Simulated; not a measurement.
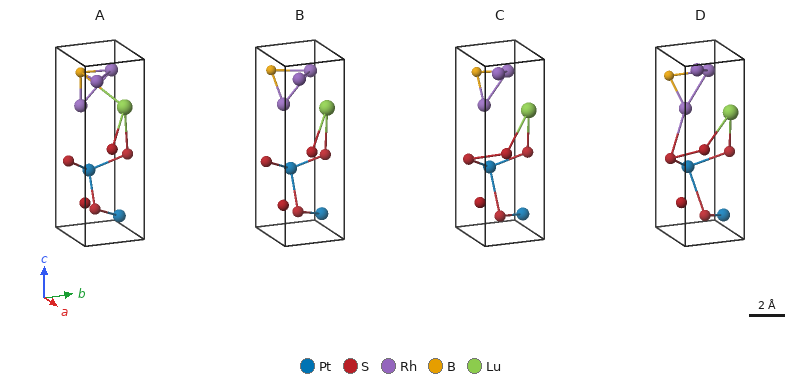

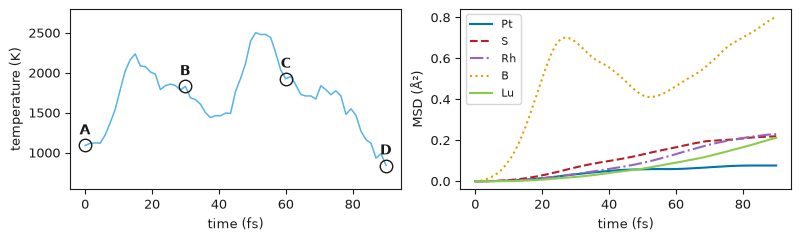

First-principles dynamics of an interface cell of composition LuBPt2Rh3S4 (11 atoms in the cell), 90 fs long. Frames (A at 0 fs, B at 30 fs, C at 60 fs, D at 90 fs) and the history of the run. Style: ball-and-stick. Shown: the simulation cell, slightly off an axis. Bonds to atoms that aren't drawn are left out.

Level of theory: DFT, PAW plane waves, PBEsol. Set-up: plane-wave cutoff 420 eV; k-point mesh 3 × 4 × 2; Gaussian smearing 0.1 eV; Langevin thermostat (NVT); set temperature 1200 K; time step 1.5 fs.

Q: Describe the run.

A: Over the second half the temperature averages 1761 K (spread ±454 K). That is above the set 1200 K, because the structure releases potential energy faster than the thermostat removes it. The potential energy in the second half lies on average 176 meV per atom below the first frame. In the second half of the run the atoms are, in the root-mean-square, this far from where they began (common drift taken out): B 0.76 Å, S 0.42 Å, Rh 0.40 Å, Lu 0.35 Å, Pt 0.26 Å. The run lasts only 90 fs, too short to tell vibration from diffusion.

Limits of the set-up: the cell has an odd number of electrons but was run without spin polarisation; the k-point mesh is coarse for a cell with partly filled bands.

The run took 12 min on 2 threads of Arm Neoverse V1 (shared host), peak memory 0.7 GiB.
